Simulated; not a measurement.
# HfB2/AlN/NbN: conductance for both polarities, part 7 of 7

Aim: does the conductance of HfB2/AlN/NbN change when the barrier's polarity is reversed? The lower electrode is HfB2 AlB2(0001), the upper one NbN rock salt(111); the barrier is AlN zinc blende(111) (whole bilayers). In the first transport cell, after relaxation, the nearest pair of electrode and barrier is B–N at 1.61 Å, along the normal, at the lower face and Nb–Al at 3.17 Å, at a slant, at the upper one. All share a net of side 3.15 Å, which strains the lower electrode by +0.0 %, the upper one by +0.8 % and the barrier by +1.2 %, against typed lattice constants near PBE's. The first steps treat the bulk electrodes alone.

PBE DFT, plane waves, PAW files (the session's first sound run).

So far, transmission at the Fermi level (a spin, zone mean): step 5 (T(E) of the junction, polarity N face on the lower electrode, gap between the …) 0.00277; step 6 (conductance on a fine mesh, polarity N face on the lower electrode, gap between …) 9.8e-4; step 8 (T(E) of the junction, polarity Al face on the lower electrode, gap between the …) 8.1e-5; step 9 (conductance, polarity Al face on the lower electrode, gap between the …) 1.1e-4.

### 11. The same cell, other settings: scf.lower_state_search = "off"

This step: PBE DFT, plane waves, PAW files; ballistic transmission by layer matching between semi-infinite leads; changed: scf.lower_state_search = "off".

System of this step: HfB2/AlN/NbN. The cell holds 46 atoms: 16 B, 7 Hf, 11 N, 4 Al and 8 Nb. Its edges and angles: a = 3.150 Å, b = 3.150 Å, c = 68.588 Å, α = 90.0°, β = 90.0°, γ = 120.0°. Regions: left electrode, 23 atoms (16 B and 7 Hf); barrier, 8 atoms (4 N and 4 Al); right electrode, 15 atoms (8 Nb and 7 N). Vacuum lies along c.

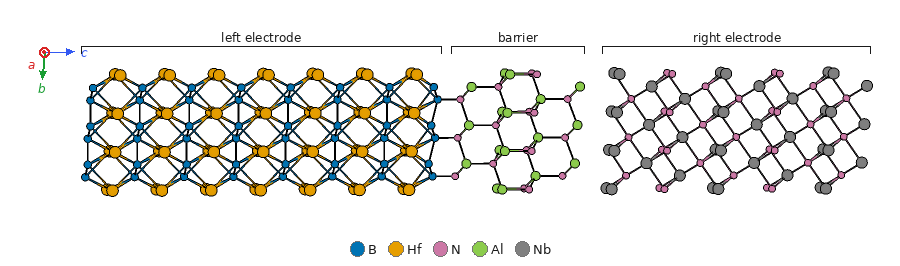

The cell of this step (boron blue, hafnium orange, nitrogen pink, aluminium green, niobium grey). Bonds to atoms that aren't drawn are left out. 1×3×1 cells are drawn. Some periodic images of atoms are drawn too.

It is meant to test how the run responds. Where the input is shown as a difference, that is against the step before, not the twin.

Input file input.yaml:

```yaml
crystal:
  lattice:
    - [3.15, 0.0, 0.0]
    - [-1.575, 2.7279800219, 0.0]
    - [0.0, 0.0, 68.5877624131]
  atoms:
    - { symbol: B, position: [0.33333333, 0.66666667, 0.1020590227] }
    - { symbol: B, position: [0.66666667, 0.33333333, 0.1020590227] }
    - { symbol: Hf, position: [0.0, 0.0, 0.1274664751] }
    - { symbol: B, position: [0.33333333, 0.66666667, 0.1528739276] }
    - { symbol: B, position: [0.66666667, 0.33333333, 0.1528739276] }
    - { symbol: Hf, position: [0.0, 0.0, 0.17828138] }
    - { symbol: B, position: [0.33333333, 0.66666667, 0.2036888324] }
    - { symbol: B, position: [0.66666667, 0.33333333, 0.2036888324] }
    - { symbol: Hf, position: [0.0, 0.0, 0.2290962849] }
    - { symbol: B, position: [0.33333333, 0.66666667, 0.2545037373] }
    - { symbol: B, position: [0.66666667, 0.33333333, 0.2545037373] }
    - { symbol: Hf, position: [0.0, 0.0, 0.2799111897] }
    - { symbol: B, position: [0.33333333, 0.66666667, 0.3053186422] }
    - { symbol: B, position: [0.66666667, 0.33333333, 0.3053186422] }
    - { symbol: Hf, position: [0.0, 0.0, 0.3307260946] }
    - { symbol: B, position: [0.33333333, 0.66666667, 0.356133547] }
    - { symbol: B, position: [0.66666667, 0.33333333, 0.356133547] }
    - { symbol: Hf, position: [0.0, 0.0, 0.3815409995] }
    - { symbol: B, position: [0.33333333, 0.66666667, 0.4069484519] }
    - { symbol: B, position: [0.66666667, 0.33333333, 0.4069484519] }
    - { symbol: Hf, position: [0.0, 0.0, 0.4323559044] }
    - { symbol: B, position: [0.33333333, 0.66666667, 0.4591475842] }
    - { symbol: B, position: [0.66666667, 0.33333333, 0.452477621] }
    - { symbol: "N", position: [0.33333333, 0.66666667, 0.4825993134] }
    - { symbol: Al, position: [0.66666667, 0.33333333, 0.4913218796] }
    - { symbol: "N", position: [0.66666667, 0.33333333, 0.5190241037] }
    - { symbol: Al, position: [0.0, 0.0, 0.5282514087] }
    - { symbol: "N", position: [0.0, 0.0, 0.5559560761] }
    - { symbol: Al, position: [0.33333333, 0.66666667, 0.5651558832] }
    - { symbol: "N", position: [0.33333333, 0.66666667, 0.5928941007] }
    - { symbol: Al, position: [0.66666667, 0.33333333, 0.6029398908] }
    - { symbol: Nb, position: [0.0, 0.0, 0.6408126864] }
    - { symbol: "N", position: [0.33333333, 0.66666667, 0.6581803042] }
    - { symbol: Nb, position: [0.66666667, 0.33333333, 0.6766234329] }
    - { symbol: "N", position: [0.0, 0.0, 0.6950665616] }
    - { symbol: Nb, position: [0.33333333, 0.66666667, 0.7135096903] }
    - { symbol: "N", position: [0.66666667, 0.33333333, 0.731952819] }
    - { symbol: Nb, position: [0.0, 0.0, 0.7503959477] }
    - { symbol: "N", position: [0.33333333, 0.66666667, 0.7688390764] }
    - { symbol: Nb, position: [0.66666667, 0.33333333, 0.7872822051] }
    - { symbol: "N", position: [0.0, 0.0, 0.8057253338] }
    - { symbol: Nb, position: [0.33333333, 0.66666667, 0.8241684625] }
    - { symbol: "N", position: [0.66666667, 0.33333333, 0.8426115912] }
    - { symbol: Nb, position: [0.0, 0.0, 0.8610547199] }
    - { symbol: "N", position: [0.33333333, 0.66666667, 0.8794978486] }
    - { symbol: Nb, position: [0.66666667, 0.33333333, 0.8979409773] }
kpoints:
  mp_grid: { grid: [12, 12, 1] }
scf:
  occupations: { method: fermi_dirac, width: 0.1 }
  max_iter: 150
  lower_state_search: "off"
hamiltonian:
  xc: pbe
output:
  transmission:
    kmesh: [12, 12]
    e_range: [-2.5, 2.5]
    de: 0.1
    leads: [[9, 12], [38, 40]]
  dos: { projected: true, e_range: [-6, 5], de: 0.05 }
  write_potential: true
  write_density: true
  volumetric_format: npy
```

Launch:

```console
> dft run input.yaml --threads 4 --pin off --max-ram 12288MiB --backend cpu --events-out ev --progress --plain --runs-dir out
```

Numbers of over 12 decimals in the logs are rounded to 6 here.

What it wrote:

```text
[...]
Crystal: 46 atoms, lattice volume = 589.384 Å³
Basis set: ecut = 420 eV, 11401 PW (Γ)
Bands: 247, of which v1, the nominal top of the filled ones, is band 201 counted from 1 (200 counted from 0)
Symmetry: 6 space group operations
[...]
k-points: 19 of 144 (time reversal used)
[...]
SCF iter   1: F=—  HF=-155377.026868 eV  |F-HF|=—  |Δ(HF+E_count)|=         —  Δρ=9.53e-3  dr2=6.16e1  ethr=1.77e-3  ⟨swp⟩=7.5  Hψ=20966  notcnv=0  defer=102
[...]
SCF iter  11: F=-155376.632053 eV  HF=-155376.632053 eV  |F-HF|=3.20e-8  |Δ(HF+E_count)|=   5.72e-8  Δρ=1.81e-6  dr2=5.15e-8  ethr=2.49e-11  ⟨swp⟩=17.2  Hψ=22092  notcnv=0
SCF 1 converged in 11 iterations: F = -155376.632053 eV  dr2 = 5.15e-8
[...]
transmission: 117 of 1140 steps passed
transmission: 229 of 1140 steps passed
[...]
transmission: 1140 of 1140 steps passed
[...]
SCF converged after 11 iterations
Free energy (F): -155376.632053 eV
[...]
Internal energy: -155376.196640 eV  (E = F + TS)
E sigma→0 (E₀):  -155376.414347 eV
Entropy (-TS):   -0.435413 eV (-9.465 meV/atom)
Fermi energy:    13.413908 eV
[...]
--- Band table (eV; the first three rows and the last of 19) ---
  k-point 0: bands = [... 197 lower, 12.9130, 12.9130, 13.3353, 13.3988, 13.3988, 13.4910, 13.5278, 13.5278, ... 42 higher]
  k-point 1: bands = [... 197 lower, 12.8686, 12.9947, 13.0508, 13.1962, 13.2687, 13.3794, 13.5022, 13.5462, ... 42 higher]
  k-point 2: bands = [... 197 lower, 12.7876, 12.8247, 12.8691, 12.9041, 13.1068, 13.2983, 13.4220, 13.5158, ... 42 higher]
  k-point 18: bands = [... 197 lower, 13.1016, 13.1091, 13.4798, 13.6532, 13.6840, 13.7739, 13.7739, 13.9578, ... 42 higher]
--- Transmission ---
  basis      : 73 plane waves across, 60 finite elements along
  points     : 19, standing for a mesh of 12 x 12
[...]
channels       : 3.402778e-1 a spin
[...]
slowest decay  : 0.0993 /Å at (0.2500, 0.1667)
[...]
channels       : 1.680556e0 a spin
[...]
slowest decay  : 0.0006 /Å at (0.2500, 0.1667)
  junction   : crystal 0 to crystal 1, 20.77 to 51.35 Å
    transmission   : 2.772678e-3 a spin
[...]
```

The job ended after 5 min (4 threads of Arm Neoverse V1, shared host; peak memory 4.9 GiB; 20 min of CPU time).

This step gave:

- free energy: -155376.6321 eV
- transmission at the Fermi level (a spin, zone mean): 0.002773
- channels of the lower lead: 0.3403
- channels of the upper lead: 1.681
- potential step in the lower lead: 81.4 meV
- potential step in the upper lead: 32.9 meV

One spin. Transmission, zone mean against energy, zero at the Fermi level:

```tsv
energy (eV)	transmission, zone mean
-2.50	0.00893
-2.20	0.00621
-1.90	0.00126
-1.60	0.0304
-1.30	0.0304
-1.00	0.00158
-0.70	3.0e-4
-0.40	5.4e-5
-0.10	9.0e-4
0.00	0.00277
0.10	0.0136
0.40	7.4e-4
0.70	2.8e-4
1.00	7.5e-4
1.30	5.8e-4
1.60	5.8e-4
1.90	0.00145
2.20	0.00444
2.30	0.0198
2.50	0.0524
```

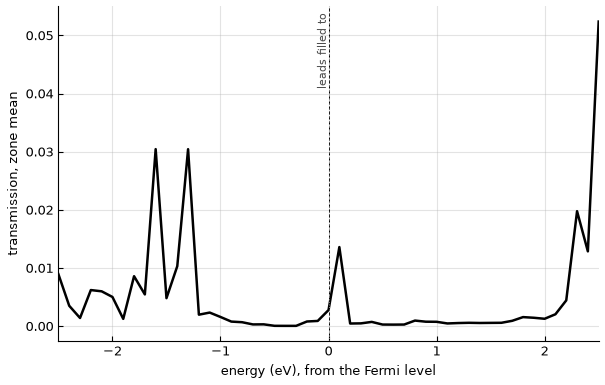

Transmission, zone mean, plotted against energy.

One spin. The open channels, zone mean by energy, zero at the Fermi level:

```tsv
energy (eV)	lower lead	upper lead
-2.500	0.646	0.729
-2.000	0.854	0.951
-1.500	0.521	1.33
-1.000	0.632	1.46
-0.500	0.215	1.83
0.000	0.340	1.68
0.500	0.688	1.89
1.000	1.02	2.39
1.500	1.41	2.75
2.000	1.60	2.37
2.500	1.70	1.62
```

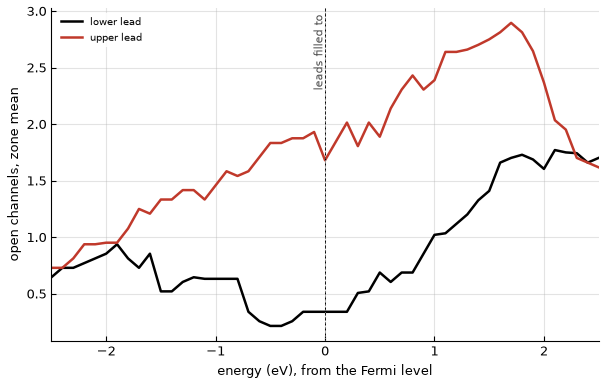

Open channels, zone mean, plotted against energy.

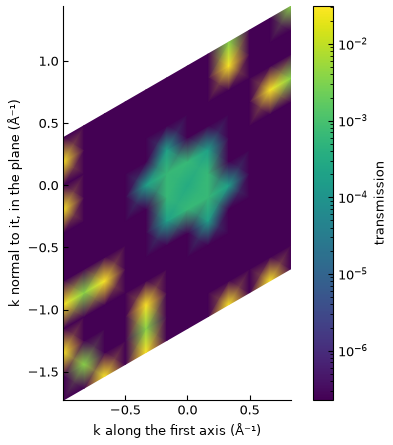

Transmission over k1 and k2. At 0.0000 eV from the Fermi level; zeros and values more than six decades under the largest are shown at that floor.

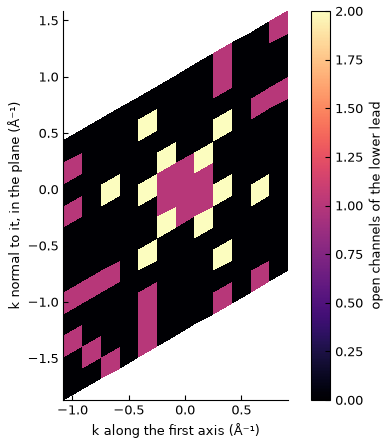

Open channels of the lower lead over k1 and k2. At 0.0000 eV from the Fermi level.

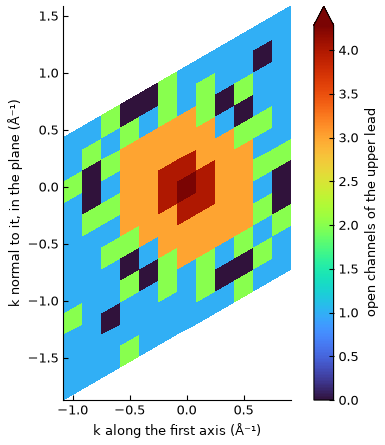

Open channels of the upper lead over k1 and k2. At 0.0000 eV from the Fermi level.

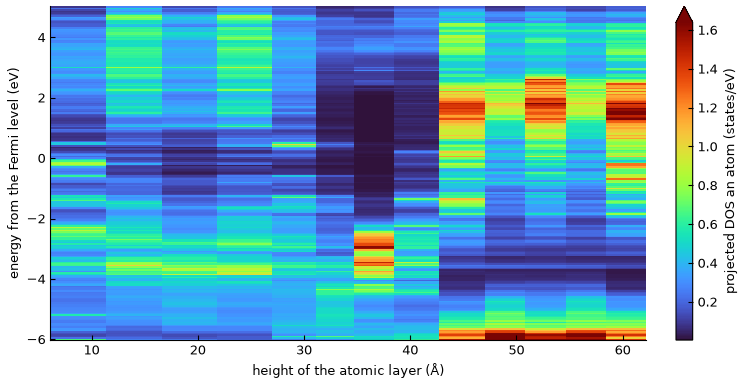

Projected DOS an atom over height of the atomic layer and energy from the Fermi level. Layers: B2 Hf B2 Hf B2 Hf B2 Hf B2 Hf B2 Hf B2 Hf B B N Al N Al N Al N Al Nb N Nb N Nb N Nb N Nb N Nb N Nb N Nb; projections on atoms miss part of the total, and the computed bands can run out at the top of the range; a column is the mean of 3 neighbouring layers, the last of those left over.

The energy agrees with the twin's within 2e-6 eV and the result to the printed digits, after as many cycles: the change makes no difference here.

### 12. Results

- conductance, N face on the lower electrode: 1.1e12 S/m²
- conductance, Al face on the lower electrode: 1.1e11 S/m²

The two polarities differ in conductance by a factor of 10, the better conductor being «N face on the lower electrode», a contrast that the error estimates leave in doubt. The polarity here is that of growth: the two cells are two junctions, and whether a field could switch one into the other isn't tested. The distance between the electrodes differs too: it is 12.69 against 12.39 Å. The program's largest error estimate on these conductances is 244 %, from the leads' potential steps, in the run that gave 1.1e12 S/m², so that value may be off by a large factor, and what is derived from it shares the doubt. In 2 of these 2 runs a lead's potential steps by more than 25 meV, which the program flags as too much. No spin-orbit coupling, phonons, disorder or image charges enter; the interfaces are ordered, one cell wide and lattice-matched by strain. Semilocal gaps are too small, which can bring a band edge of the barrier nearer to the Fermi level than it is.

[Logs are printed without paths, hosts, clocks, repeated set-up lines and the standing remarks that a program may print on its own settings, such as how far it seeks lower states.]

[Hosts, paths, dates, database ids (printed as entryN), source tags and the programs' standing remarks are cut or masked in the printed files.]
